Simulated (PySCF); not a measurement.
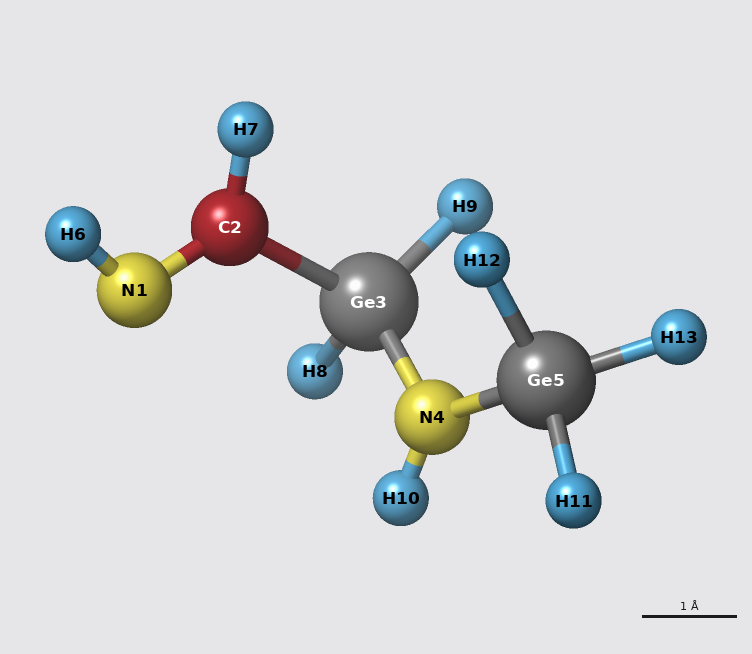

The atoms are numbered. Geometry: a frame of a GFN2-xTB molecular-dynamics simulation, not a minimum.

### Describe the coordination of atom 3.

Ge3 has 4 neighbours (C2 at 2.02, N4 at 1.76, H8 at 1.64, H9 at 1.58 Å); the arrangement is tetrahedral.

### Describe the coordination of atom 2.

C2 has 3 neighbours (N1 at 1.29, Ge3 at 2.02, H7 at 1.13 Å); the arrangement is trigonal planar.

### How are the neighbours of atom 4 arranged?

N4 has 3 neighbours (Ge3 at 1.76, Ge5 at 1.78, H10 at 0.98 Å); the arrangement is trigonal planar.

### What is the geometry at N1?

N1 has 2 neighbours (C2 at 1.29, H6 at 1.04 Å); the arrangement is bent.

### What is the dihedral angle N1–C2–Ge3–N4?

62° in size, that is gauche.

The PBE0/pcSseg-1 NMR shielding run behind this (13 atoms in its input) took 55 s (wall time) on one thread (processor not recorded).
